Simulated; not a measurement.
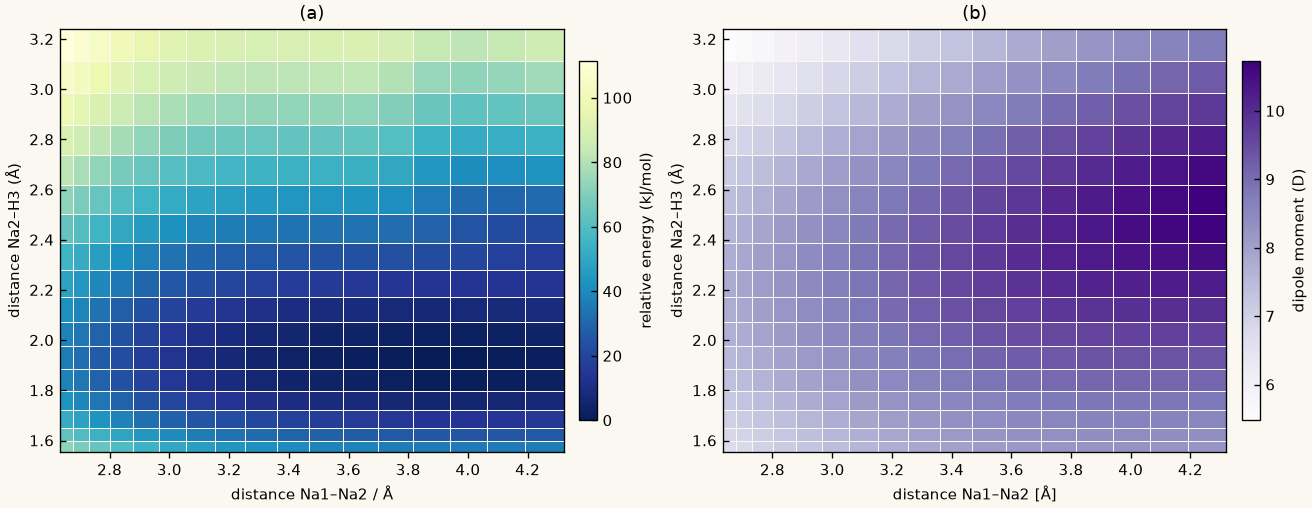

The system Na + NaH, spin multiplicity 2. First axis: distance Na1–Na2. Second axis: distance Na2–H3. Nothing is relaxed (the angle Na1–Na2–H3 is fixed at 180 degrees). The scan uses a 17 × 17 grid. All energies are given in kJ/mol relative to the lowest grid point. The D4 coefficients can switch as the alkali atoms part, which puts small steps into the map. These are results of UKS PBE0-D4/def2-SVPD, not measurements.

Panel (a) is the energy; panel (b) is the computed dipole moment, in D.

The picture shows one coloured cell a grid point.

**How does the dipole moment vary over the map, and what is it at the lowest grid point?**

Leaving out the highest fifth of the energies, it runs from 6.83 D at distance Na1–Na2 = 2.700 Å, distance Na2–H3 = 1.576 Å to 10.73 D at distance Na1–Na2 = 4.256 Å, distance Na2–H3 = 2.559 Å. At the lowest grid point, distance Na1–Na2 = 3.877 Å, distance Na2–H3 = 1.929 Å, it is 9.37 D.

Run time: the run behind this (3 atoms in its input) took 20 min of wall time on one thread of Arm Neoverse V1. Command: `dft run input.yaml --threads 1 --pin off --max-ram 2560MiB --backend cpu --events-out ev --progress --plain --runs-dir out`. The host was shared, and the program was a development build.
